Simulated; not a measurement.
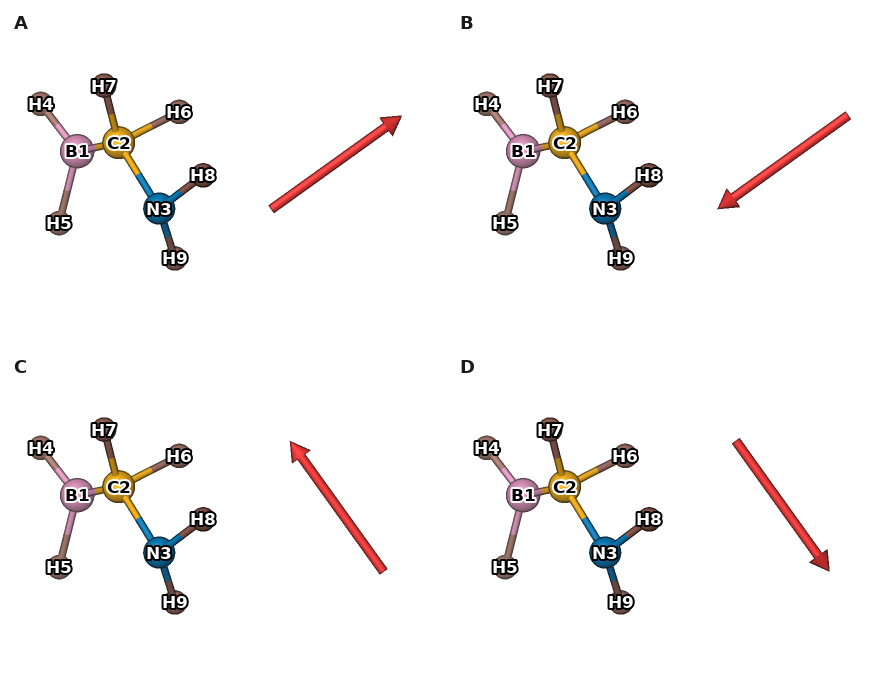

The same molecule four times, each with an arrow. Geometry: atoms displaced at random (about 0.13 Å) from a stationary point of GFN2-xTB. Method: RKS r2SCAN-D4/def2-TZVPP.

Which arrow points along the dipole moment, from the negative to the positive end?

Answer. A. The dipole moment is 2.17 D; it points from the side of H5 to the side of H6 (the outermost atoms at the two ends).

Run time: the r2SCAN-D4/def2-TZVPP run behind this (9 atoms in its input) needed 2.4 s (wall time) on 4 threads (processor not recorded). The program was a development build.
